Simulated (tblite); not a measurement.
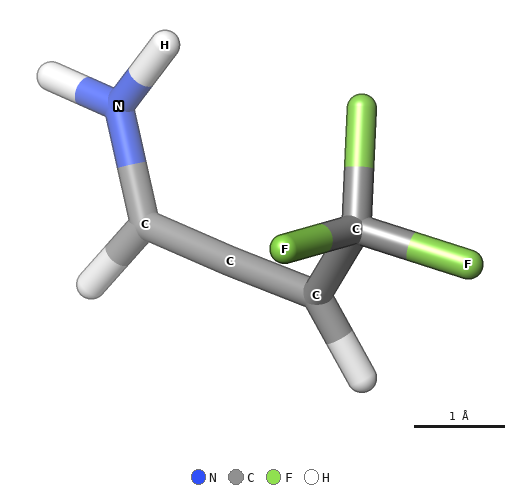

Figure 1. The input geometry (stick view, seen at a tilt).

# Geometry relaxation of C4H4F3N (part 1 of 2)

- system: C4H4F3N, SMILES NC=C=CC(F)(F)F
- method: GFN2-xTB geometry optimisation, gas phase (tblite 0.8.0)

It belongs to a series of runs on one base structure; here: H replaced by NH2.

## Output
```
step      E/eV     max force
  0    -751.11445    2.158
  1    -751.22248    1.322
  2    -751.36342    1.274
  3    -751.58851    1.801
  4    -751.70745    1.629
  5    -751.82330    0.932
  6    -751.93890    1.015
  7    -752.02200    0.964
  8    -752.11679    0.761
  9    -752.16261    0.591
 10    -752.20333    0.556
 11    -752.25283    0.638
 12    -752.29605    0.626
 13    -752.32617    0.481
 14    -752.34942    0.408
 15    -752.38135    0.462
 16    -752.40815    0.539
 17    -752.43252    0.472
 18    -752.44753    0.330
 19    -752.45698    0.275
 20    -752.46571    0.270
 21    -752.47476    0.267
 22    -752.48332    0.328
 23    -752.49178    0.369
 24    -752.50078    0.329
 25    -752.51144    0.279
 26    -752.52194    0.395
 27    -752.52994    0.399
 28    -752.53655    0.330
 29    -752.54327    0.288
 30    -752.55125    0.219
 31    -752.55781    0.180
 32    -752.56301    0.212
 33    -752.56731    0.202
 34    -752.57047    0.178
 35    -752.57391    0.196
 36    -752.57598    0.109
 37    -752.57770    0.064
 38    -752.57838    0.065
 39    -752.57950    0.045
 40    -752.57992    0.057
 41    -752.58010    0.027
 42    -752.58018    0.027
 43    -752.58029    0.037
 44    -752.58042    0.043
 45    -752.58058    0.046
 46    -752.58071    0.041
 47    -752.58082    0.026
 48    -752.58095    0.038
 49    -752.58118    0.064
 50    -752.58155    0.081
 51    -752.58204    0.081
 52    -752.58243    0.055
 53    -752.58268    0.042
 54    -752.58289    0.033
 55    -752.58312    0.038
 56    -752.58332    0.035
 57    -752.58347    0.034
 58    -752.58356    0.027
 59    -752.58362    0.019
 60    -752.58367    0.022
 61    -752.58371    0.018
 62    -752.58374    0.011
 63    -752.58376    0.010
```

## Trajectory as extended XYZ (Å, eV, eV/Å), 39 of the 64 frames kept, from step=0 to step=63
```
12
Properties=species:S:1:pos:R:3:forces:R:3 step=0 energy=-751.11445
N    -2.2262   -0.3063    0.3200   -1.9280   0.5530   0.7970
C    -1.4074   -0.6278   -0.6993   -0.0440  -0.5850  -0.0710
C    -0.1592   -0.2436   -0.6639    0.0820  -0.1190  -0.4250
C     1.0651    0.1752   -0.6187    0.6310   0.4830  -0.1240
C     1.8077    0.4909    0.6400    0.6360  -0.7940  -0.3000
F     2.8818    1.2733    0.3645   -0.3930  -0.2740   0.2620
F     1.0527    1.1667    1.5334    0.2400  -0.3370  -0.2300
F     2.2829   -0.6164    1.2531    0.1340   0.2000   0.4990
H    -3.1946   -0.6141    0.3127    0.3450   0.5110  -0.0920
H    -1.9044    0.2532    1.1038   -0.0930  -0.1450  -0.5120
H    -1.8166   -1.2331   -1.4984    0.1940  -0.8240   0.5170
H     1.6194    0.2815   -1.5291    0.1970   1.3310  -0.3210
12
Properties=species:S:1:pos:R:3:forces:R:3 step=2 energy=-751.36342
N    -2.2761   -0.2814    0.3311    0.6800   0.2830  -1.0400
C    -1.4166   -0.6466   -0.6836    0.4370   0.0890   0.6700
C    -0.1514   -0.2473   -0.6830   -0.4530  -0.1420  -0.2540
C     1.0815    0.1913   -0.6272   -0.3140  -0.1810  -0.4360
C     1.8322    0.4580    0.6287   -0.1340  -0.1230   0.0230
F     2.8686    1.2623    0.3757    0.3320  -0.0120   0.0400
F     1.0639    1.1494    1.5217    0.0950  -0.3690  -0.1970
F     2.2908   -0.6111    1.2776    0.2760  -0.3080   0.4300
H    -3.2028   -0.5976    0.3093   -1.0730  -0.0180   0.0030
H    -1.9087    0.2506    1.0867   -0.0210   0.2910   0.2290
H    -1.8084   -1.2741   -1.4752    0.1650  -0.6720   0.5790
H     1.6281    0.3456   -1.5436    0.0120   1.1620  -0.0460
12
Properties=species:S:1:pos:R:3:forces:R:3 step=3 energy=-751.58851
N    -2.3231   -0.2384    0.3127    1.2210   0.1470  -1.3160
C    -1.4132   -0.6694   -0.6415   -0.0500  -0.2070   0.0510
C    -0.1568   -0.2571   -0.7172    0.8800   0.5390   0.0180
C     1.0938    0.2073   -0.6532   -1.2860  -0.9010  -0.5700
C     1.8607    0.4097    0.6142   -0.7600   0.4500   0.1740
F     2.8618    1.2469    0.3920    0.9390   0.0860  -0.2290
F     1.0822    1.1139    1.4995   -0.2730  -0.2860  -0.0090
F     2.3107   -0.6141    1.3248    0.2820  -0.6100   0.0220
H    -3.2482   -0.5755    0.3047   -0.6680  -0.0680   0.0460
H    -1.9151    0.2568    1.0710   -0.1990   0.3270   0.3930
H    -1.7918   -1.3514   -1.4242    0.3070  -0.1950   0.9450
H     1.6401    0.4706   -1.5646   -0.3940   0.7180   0.4760
12
Properties=species:S:1:pos:R:3:forces:R:3 step=5 energy=-751.82330
N    -2.3451   -0.1871    0.2617    0.3170   0.0740  -0.4880
C    -1.4035   -0.7018   -0.6099    0.5460   0.1480  -0.1760
C    -0.1518   -0.2536   -0.7494   -0.3360   0.1170   0.1270
C     1.0843    0.1994   -0.6965   -0.0630  -0.2940   0.1030
C     1.8668    0.3770    0.6060   -0.1890   0.4020   0.1400
F     2.8858    1.2284    0.3989    0.3540  -0.3620  -0.2290
F     1.0864    1.0681    1.4780   -0.4320  -0.1080   0.0790
F     2.3380   -0.6349    1.3642   -0.0720  -0.1510  -0.7150
H    -3.2946   -0.5491    0.3010    0.7210   0.1950  -0.0630
H    -1.9348    0.2696    1.0604   -0.4180   0.1070  -0.0430
H    -1.7621   -1.4368   -1.3348    0.2060  -0.2700   0.5990
H     1.6318    0.6200   -1.5616   -0.6340   0.1430   0.6680
12
Properties=species:S:1:pos:R:3:forces:R:3 step=7 energy=-752.02200
N    -2.3326   -0.1386    0.1969   -0.5290   0.2920   0.4070
C    -1.3724   -0.7191   -0.5971   -0.2940  -0.1160  -0.0030
C    -0.1610   -0.2403   -0.7638    0.5770   0.1240   0.0520
C     1.0780    0.1783   -0.7146    0.2740   0.4420   0.6540
C     1.8590    0.3769    0.6060    0.2690  -0.2750  -0.2550
F     2.9243    1.1893    0.3882   -0.4080  -0.3440   0.0060
F     1.0595    1.0298    1.4694   -0.0720   0.1120   0.1010
F     2.3503   -0.6596    1.3392   -0.3370   0.1060  -0.7380
H    -3.2791   -0.5196    0.2911    0.9030   0.0640  -0.3310
H    -1.9794    0.2857    1.0453   -0.1370   0.1400  -0.2820
H    -1.7252   -1.5192   -1.2297    0.1580  -0.4470   0.1530
H     1.5798    0.7355   -1.5128   -0.4060  -0.0980   0.2370
12
Properties=species:S:1:pos:R:3:forces:R:3 step=8 energy=-752.11679
N    -2.3301   -0.0987    0.1610   -0.2930   0.2750   0.3270
C    -1.3576   -0.7311   -0.5856   -0.2300  -0.0820   0.0260
C    -0.1580   -0.2309   -0.7713    0.4800  -0.1310   0.1780
C     1.0829    0.1781   -0.7086   -0.0060   0.6240   0.4360
C     1.8590    0.3696    0.5991    0.1540  -0.3030  -0.2130
F     2.9391    1.1560    0.3812   -0.4810  -0.0740   0.0850
F     1.0409    1.0084    1.4666    0.2550   0.1190   0.0670
F     2.3490   -0.6745    1.3029   -0.3550  -0.1000  -0.4750
H    -3.2511   -0.5017    0.2750    0.3370  -0.2010  -0.3620
H    -2.0107    0.3022    1.0302    0.1240   0.2710  -0.1870
H    -1.6969   -1.5852   -1.1578    0.1940  -0.2260   0.1210
H     1.5347    0.8071   -1.4746   -0.1780  -0.1720  -0.0020
12
Properties=species:S:1:pos:R:3:forces:R:3 step=10 energy=-752.20333
N    -2.3280   -0.0542    0.1358    0.1950  -0.0130  -0.2140
C    -1.3458   -0.7391   -0.5752   -0.0020   0.0690   0.1290
C    -0.1452   -0.2356   -0.7633   -0.0700  -0.3890   0.2950
C     1.0803    0.2053   -0.6842   -0.3740   0.3440  -0.2070
C     1.8587    0.3571    0.5871   -0.1750   0.0690   0.0950
F     2.9337    1.1279    0.3775   -0.0550   0.2750   0.0940
F     1.0386    0.9970    1.4703    0.4300   0.0510   0.1730
F     2.3290   -0.7008    1.2448   -0.2010  -0.5150  -0.0620
H    -3.2149   -0.5018    0.2430   -0.2680  -0.3500  -0.1930
H    -2.0297    0.3343    1.0125    0.2610   0.3430  -0.0060
H    -1.6617   -1.6472   -1.0883    0.1760   0.1210   0.1720
H     1.4863    0.8564   -1.4419    0.0810  -0.0050  -0.2740
12
Properties=species:S:1:pos:R:3:forces:R:3 step=12 energy=-752.29605
N    -2.3296   -0.0117    0.1112    0.2820  -0.4400  -0.3440
C    -1.3378   -0.7436   -0.5574    0.0070  -0.0480   0.1450
C    -0.1296   -0.2715   -0.7299   -0.3520  -0.1350   0.1530
C     1.0493    0.2651   -0.6645   -0.0890   0.0120  -0.5730
C     1.8511    0.3460    0.5804   -0.2270   0.3620   0.2370
F     2.9153    1.1213    0.3843    0.4480   0.1710   0.1060
F     1.0747    0.9939    1.4925    0.2350  -0.0810   0.4460
F     2.2860   -0.7637    1.1749   -0.1120  -0.2600  -0.0570
H    -3.1860   -0.5297    0.1930   -0.2090  -0.0120   0.1360
H    -2.0257    0.3928    0.9874   -0.0170   0.1140  -0.2320
H    -1.6144   -1.6981   -1.0132    0.0060   0.3090   0.1950
H     1.4479    0.8986   -1.4407    0.0280   0.0080  -0.2120
12
Properties=species:S:1:pos:R:3:forces:R:3 step=13 energy=-752.32617
N    -2.3256   -0.0152    0.1061    0.0580  -0.2510  -0.0890
C    -1.3391   -0.7431   -0.5533    0.1480  -0.1000   0.1310
C    -0.1275   -0.2873   -0.7106   -0.1030   0.1310  -0.0020
C     1.0344    0.2864   -0.6648   -0.0080  -0.1890  -0.1640
C     1.8431    0.3532    0.5843   -0.0360   0.2710   0.0740
F     2.9140    1.1285    0.3895    0.3780  -0.0430   0.1330
F     1.0947    0.9983    1.5127    0.1270  -0.1460   0.4400
F     2.2653   -0.7878    1.1489   -0.1320   0.0910  -0.1360
H    -3.1773   -0.5443    0.1799   -0.1920   0.0980   0.2380
H    -2.0187    0.4130    0.9759   -0.1580  -0.0100  -0.3980
H    -1.6036   -1.6939   -0.9995   -0.1160   0.0080   0.0770
H     1.4415    0.8915   -1.4510    0.0350   0.1400  -0.3040
12
Properties=species:S:1:pos:R:3:forces:R:3 step=15 energy=-752.38135
N    -2.3275   -0.0180    0.0768   -0.2330  -0.1770   0.1380
C    -1.3290   -0.7607   -0.5306    0.0610  -0.1780  -0.0120
C    -0.1268   -0.2949   -0.6967    0.2420   0.3360  -0.1490
C     1.0218    0.3081   -0.6816    0.2990   0.2120   0.2730
C     1.8368    0.3677    0.5869    0.2420  -0.0210  -0.1580
F     2.9390    1.1206    0.4062   -0.0540  -0.2540   0.1450
F     1.1269    0.9794    1.5599    0.0690  -0.0950   0.1210
F     2.2352   -0.8164    1.1072   -0.1280   0.3660  -0.2510
H    -3.1817   -0.5453    0.1745   -0.0700   0.1300   0.1880
H    -2.0306    0.4456    0.9296   -0.1640   0.0610  -0.3130
H    -1.5850   -1.7227   -0.9423   -0.1220  -0.1830  -0.0180
H     1.4222    0.9359   -1.4718   -0.1390  -0.1970   0.0360
12
Properties=species:S:1:pos:R:3:forces:R:3 step=17 energy=-752.43252
N    -2.3334   -0.0328    0.0416   -0.1300  -0.0940   0.1410
C    -1.3070   -0.7882   -0.5040    0.0130  -0.0240  -0.0620
C    -0.1176   -0.2858   -0.6856    0.1160   0.2080  -0.1320
C     1.0181    0.3488   -0.6816   -0.0170   0.3020   0.3620
C     1.8389    0.3872    0.5843    0.1510  -0.1700  -0.0120
F     2.9688    1.0962    0.4333   -0.1080  -0.1200   0.0710
F     1.1697    0.9520    1.6223    0.0680  -0.0120  -0.2770
F     2.1899   -0.8360    1.0334    0.0610   0.1200  -0.1050
H    -3.1901   -0.5431    0.1768   -0.0730  -0.0350   0.0990
H    -2.0558    0.4956    0.8568   -0.0920   0.1750  -0.1620
H    -1.5657   -1.7692   -0.8694    0.0510  -0.1320  -0.0550
H     1.3855    0.9747   -1.4897   -0.0400  -0.2170   0.1310
12
Properties=species:S:1:pos:R:3:forces:R:3 step=18 energy=-752.44753
N    -2.3358   -0.0413    0.0336   -0.0360  -0.1010   0.0630
C    -1.2982   -0.7963   -0.4971   -0.0410   0.0330  -0.0350
C    -0.1130   -0.2795   -0.6822   -0.0320   0.1080  -0.0710
C     1.0147    0.3708   -0.6711   -0.1840   0.1930   0.1950
C     1.8416    0.3917    0.5840    0.0360  -0.1120   0.0510
F     2.9759    1.0865    0.4440    0.0310  -0.0260   0.0180
F     1.1870    0.9443    1.6390    0.0270   0.0150  -0.2670
F     2.1736   -0.8416    1.0024    0.1550  -0.0760   0.0120
H    -3.1933   -0.5458    0.1789   -0.0600  -0.0820   0.0880
H    -2.0653    0.5182    0.8281   -0.0730   0.1880  -0.1180
H    -1.5580   -1.7853   -0.8479    0.1310  -0.0330  -0.0470
H     1.3719    0.9776   -1.4938    0.0460  -0.1070   0.1100
12
Properties=species:S:1:pos:R:3:forces:R:3 step=20 energy=-752.46571
N    -2.3410   -0.0578    0.0305    0.0220  -0.0730   0.0000
C    -1.2915   -0.8027   -0.4912   -0.0800   0.0610   0.0190
C    -0.1124   -0.2677   -0.6808   -0.2260  -0.0060   0.0420
C     1.0007    0.4059   -0.6497   -0.1620  -0.0530  -0.1110
C     1.8467    0.3917    0.5858   -0.0390   0.0050   0.0210
F     2.9863    1.0752    0.4568    0.1480   0.0070  -0.0680
F     1.2078    0.9381    1.6456   -0.0640   0.0320  -0.0050
F     2.1643   -0.8532    0.9693    0.1840  -0.1730   0.0960
H    -3.2001   -0.5551    0.1870   -0.0100  -0.1070   0.0870
H    -2.0795    0.5541    0.7882   -0.0740   0.1350  -0.1220
H    -1.5418   -1.8021   -0.8297    0.1780   0.0960  -0.0330
H     1.3617    0.9728   -1.4936    0.1240   0.0750   0.0730
12
Properties=species:S:1:pos:R:3:forces:R:3 step=22 energy=-752.48332
N    -2.3517   -0.0787    0.0327   -0.0950  -0.0100   0.0340
C    -1.2944   -0.8054   -0.4854   -0.0730   0.0560   0.0370
C    -0.1265   -0.2494   -0.6854   -0.1000   0.0130   0.1120
C     0.9828    0.4295   -0.6385    0.1300  -0.2510  -0.1660
C     1.8542    0.3855    0.5865   -0.0290   0.0160  -0.0420
F     3.0045    1.0622    0.4627   -0.0430  -0.0500  -0.1250
F     1.2172    0.9326    1.6414   -0.0300   0.0030   0.1840
F     2.1793   -0.8661    0.9593    0.0320   0.0090   0.0160
H    -3.2132   -0.5668    0.2079    0.0780  -0.1200   0.0580
H    -2.1008    0.5913    0.7438   -0.0690   0.0710  -0.1400
H    -1.5170   -1.8122   -0.8223    0.1130   0.1280  -0.0200
H     1.3668    0.9768   -1.4846    0.0850   0.1330   0.0520
12
Properties=species:S:1:pos:R:3:forces:R:3 step=23 energy=-752.49178
N    -2.3592   -0.0898    0.0365   -0.1660   0.0510   0.0610
C    -1.2996   -0.8043   -0.4828    0.0070   0.0810   0.0190
C    -0.1369   -0.2383   -0.6882   -0.0140   0.0190   0.1170
C     0.9791    0.4283   -0.6400    0.2780  -0.2230  -0.0950
C     1.8576    0.3819    0.5860   -0.0220  -0.0190  -0.0370
F     3.0123    1.0558    0.4606   -0.1660  -0.0420  -0.1300
F     1.2167    0.9305    1.6390    0.0360  -0.0180   0.1560
F     2.1933   -0.8678    0.9642   -0.0620   0.0680  -0.0310
H    -3.2205   -0.5735    0.2226    0.0900  -0.1450   0.0410
H    -2.1123    0.6055    0.7236   -0.0660   0.0660  -0.1260
H    -1.5051   -1.8104   -0.8255    0.0510   0.0650  -0.0220
H     1.3758    0.9814   -1.4780    0.0320   0.0980   0.0460
12
Properties=species:S:1:pos:R:3:forces:R:3 step=25 energy=-752.51144
N    -2.3817   -0.1078    0.0406   -0.1460   0.0680   0.0110
C    -1.3082   -0.7980   -0.4718    0.0900   0.0920  -0.0200
C    -0.1563   -0.2129   -0.6826    0.2530   0.0980   0.0660
C     0.9825    0.4171   -0.6477    0.2390  -0.0430   0.1210
C     1.8614    0.3733    0.5844    0.0130  -0.1270   0.0130
F     3.0213    1.0378    0.4489   -0.2530   0.0560  -0.1000
F     1.2245    0.9210    1.6479    0.1540  -0.0930  -0.0670
F     2.2127   -0.8750    0.9617   -0.1910   0.0950  -0.0340
H    -3.2298   -0.6011    0.2546    0.0970  -0.1310   0.0570
H    -2.1456    0.6491    0.6630   -0.1140   0.0100  -0.0880
H    -1.4700   -1.8086   -0.8207   -0.0790   0.0240   0.0130
H     1.3904    1.0046   -1.4602   -0.0650  -0.0500   0.0290
12
Properties=species:S:1:pos:R:3:forces:R:3 step=27 energy=-752.52994
N    -2.4025   -0.1144    0.0414   -0.0440  -0.2680  -0.2920
C    -1.3071   -0.7825   -0.4609   -0.0020   0.0360   0.0040
C    -0.1589   -0.1898   -0.6603    0.1990   0.0670  -0.0220
C     0.9981    0.4057   -0.6455   -0.1240   0.1920   0.1280
C     1.8599    0.3635    0.5849    0.0740  -0.0750  -0.0010
F     3.0117    1.0265    0.4290    0.0340   0.1580  -0.0190
F     1.2476    0.9076    1.6656    0.0850  -0.1020  -0.1460
F     2.2050   -0.8852    0.9397   -0.0650  -0.1330   0.1330
H    -3.2225   -0.6446    0.2817    0.1480   0.0270   0.0990
H    -2.1854    0.6942    0.5933   -0.1490   0.0990   0.1010
H    -1.4380   -1.8010   -0.8080   -0.1330   0.0900   0.0640
H     1.3933    1.0192   -1.4429   -0.0220  -0.0910  -0.0490
12
Properties=species:S:1:pos:R:3:forces:R:3 step=28 energy=-752.53655
N    -2.4079   -0.1248    0.0381    0.0660   0.1290  -0.1100
C    -1.3040   -0.7805   -0.4569    0.0690   0.0700   0.0030
C    -0.1568   -0.1813   -0.6537   -0.0650  -0.0610  -0.0020
C     0.9967    0.4161   -0.6378   -0.0790   0.1900   0.0480
C     1.8619    0.3625    0.5859    0.0800  -0.0250  -0.0080
F     3.0133    1.0246    0.4289    0.0980   0.1260  -0.0210
F     1.2619    0.9015    1.6732    0.0260  -0.0800  -0.0800
F     2.1966   -0.8917    0.9261    0.0010  -0.1630   0.1590
H    -3.2211   -0.6568    0.2922    0.1300   0.0070   0.1010
H    -2.2002    0.7128    0.5658   -0.2390  -0.2150  -0.0730
H    -1.4306   -1.7995   -0.8006   -0.1040   0.0490   0.0470
H     1.3913    1.0164   -1.4432    0.0180  -0.0260  -0.0640
12
Properties=species:S:1:pos:R:3:forces:R:3 step=30 energy=-752.55125
N    -2.4165   -0.1284    0.0187   -0.0500   0.1270  -0.0690
C    -1.2954   -0.7756   -0.4485   -0.0500   0.0040   0.0050
C    -0.1531   -0.1701   -0.6458   -0.0880  -0.0590   0.0270
C     0.9932    0.4409   -0.6250   -0.0470  -0.0160  -0.1030
C     1.8714    0.3550    0.5854    0.0380   0.0670  -0.0330
F     3.0202    1.0253    0.4254    0.1060  -0.0730   0.0100
F     1.2840    0.8828    1.6776   -0.0580   0.0190   0.1290
F     2.1850   -0.9103    0.9161    0.1080  -0.0070   0.0310
H    -3.2085   -0.6735    0.3136    0.1520  -0.0140   0.0560
H    -2.2413    0.7307    0.5208   -0.1370  -0.1640  -0.0470
H    -1.4235   -1.8009   -0.7769   -0.0290   0.0900   0.0270
H     1.3858    1.0235   -1.4432    0.0540   0.0270  -0.0330
12
Properties=species:S:1:pos:R:3:forces:R:3 step=32 energy=-752.56301
N    -2.4410   -0.1352   -0.0065   -0.2060   0.0410  -0.0280
C    -1.2939   -0.7607   -0.4369   -0.1200   0.0010  -0.0150
C    -0.1597   -0.1450   -0.6344    0.0470  -0.0050   0.0160
C     0.9968    0.4474   -0.6222   -0.0160  -0.0390  -0.0280
C     1.8842    0.3443    0.5834   -0.0180   0.0390   0.0150
F     3.0328    1.0156    0.4098    0.0210  -0.1620   0.1020
F     1.3028    0.8590    1.6864    0.0040   0.0930   0.0770
F     2.1923   -0.9260    0.9164    0.1270   0.1170  -0.1130
H    -3.1865   -0.7056    0.3598    0.1580   0.0020  -0.0010
H    -2.3119    0.7540    0.4507   -0.0240  -0.0600   0.0190
H    -1.4079   -1.7883   -0.7561   -0.0050  -0.0010  -0.0040
H     1.3930    1.0400   -1.4324    0.0330  -0.0260  -0.0410
12
Properties=species:S:1:pos:R:3:forces:R:3 step=33 energy=-752.56731
N    -2.4530   -0.1369   -0.0169   -0.1930  -0.0050  -0.0580
C    -1.2963   -0.7533   -0.4340   -0.0880   0.0140  -0.0420
C    -0.1631   -0.1363   -0.6300    0.0710   0.0140   0.0160
C     0.9985    0.4461   -0.6226    0.0050  -0.0070   0.0330
C     1.8881    0.3424    0.5834   -0.0290   0.0010   0.0380
F     3.0385    1.0089    0.4055   -0.0110  -0.1230   0.1210
F     1.3074    0.8538    1.6906    0.0490   0.0950   0.0060
F     2.2002   -0.9274    0.9166    0.0930   0.1130  -0.1300
H    -3.1739   -0.7173    0.3780    0.0730  -0.0390   0.0120
H    -2.3386    0.7575    0.4288    0.0160   0.0510   0.0660
H    -1.4046   -1.7805   -0.7522   -0.0020  -0.0590  -0.0150
H     1.3980    1.0424   -1.4291    0.0150  -0.0530  -0.0470
```

Time and hardware: the GFN2-xTB geometry optimisation behind this (12 atoms in its input) needed 0.33 s (wall time) on one thread of Arm Neoverse V1, with a peak memory of 0.18 GiB. The host was shared with other jobs.
